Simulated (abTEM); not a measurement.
# Diffracted beams against thickness: PbO₂ along [001]

PbO₂ (space group P4₂/mnm, No. 136); a = 5.054 Å and c = 3.441 Å. A parallel beam of 100 keV electrons enters along [001]; the intensities behind ever thicker crystals come from a multislice simulation (abTEM), averaged over 3 snapshots of vibrating atoms. Each diffracted beam stands for itself alone; its equivalents by symmetry are as strong.

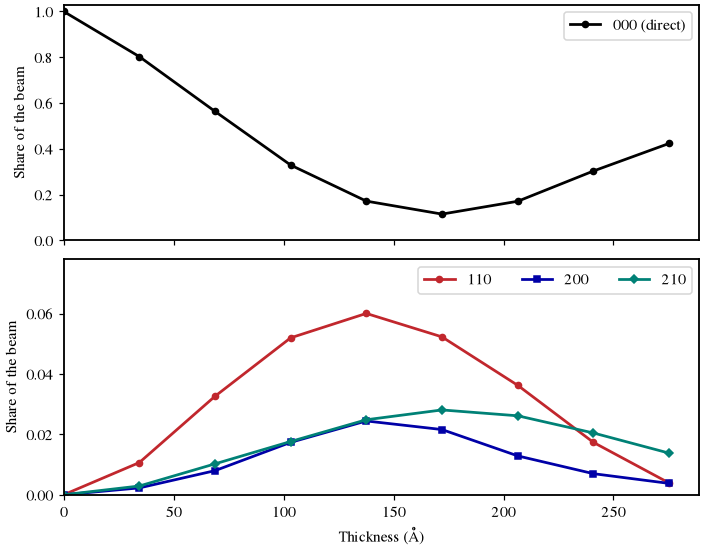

The direct beam falls to 11 % near 172 Å and is back at 42 % near 275 Å. This swing comes from repeated scattering: what leaves the direct beam returns to it further down. The strongest diffracted beam, 110, reaches 6.0 % at 138 Å. The potential includes the change by bonding. With free atoms instead, the largest difference among the thicknesses shown is on 000 at 275 Å: 47.5 instead of 42.3 %.

Cost of the run (abTEM, diffraction pattern, PbO2): 30 s of wall time on 1 thread of Arm Neoverse V2, shared host.
